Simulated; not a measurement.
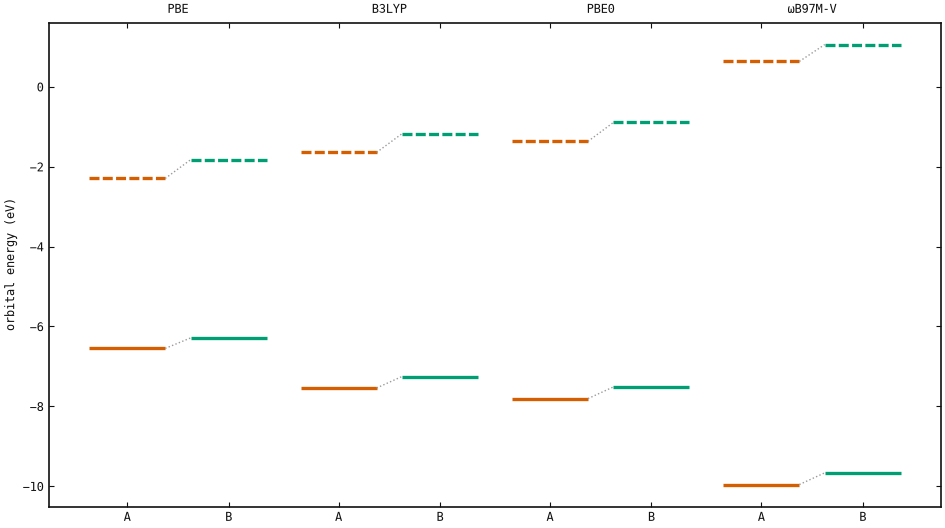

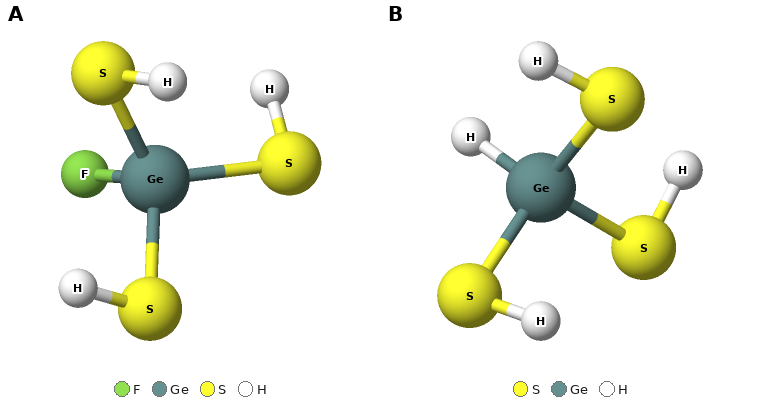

One change: A, GeH₃S₃F (SMILES [F][Ge]([SH])([SH])[SH]), becomes B, GeH₄S₃ (SMILES [SH][GeH]([SH])[SH]). F on Ge is replaced by H. HOMO (solid) and LUMO (dashed) computed in def2-TZVPP at PBE0-D4/def2-TZVP geometries, both minima by their frequencies, gas phase. Empty levels above zero depend strongly on the basis.

### What does the change do to HOMO and LUMO?

PBE: the HOMO rises by 0.26 eV, the LUMO rises by 0.47 eV, and the separation goes from 4.26 to 4.46 eV. B3LYP: the HOMO rises by 0.29 eV, the LUMO rises by 0.47 eV, and the separation goes from 5.90 to 6.08 eV. PBE0: the HOMO rises by 0.29 eV, the LUMO rises by 0.47 eV, and the separation goes from 6.44 to 6.62 eV. ωB97M-V: the HOMO rises by 0.29 eV, the LUMO rises by 0.42 eV, and the separation goes from 10.59 to 10.72 eV.

### Do the functionals agree on the effect?

They agree on the direction for both levels; the HOMO shift lies between 0.26 and 0.29 eV and the LUMO shift between 0.42 and 0.47 eV, while the separations themselves differ by up to 6.3 eV between functionals.
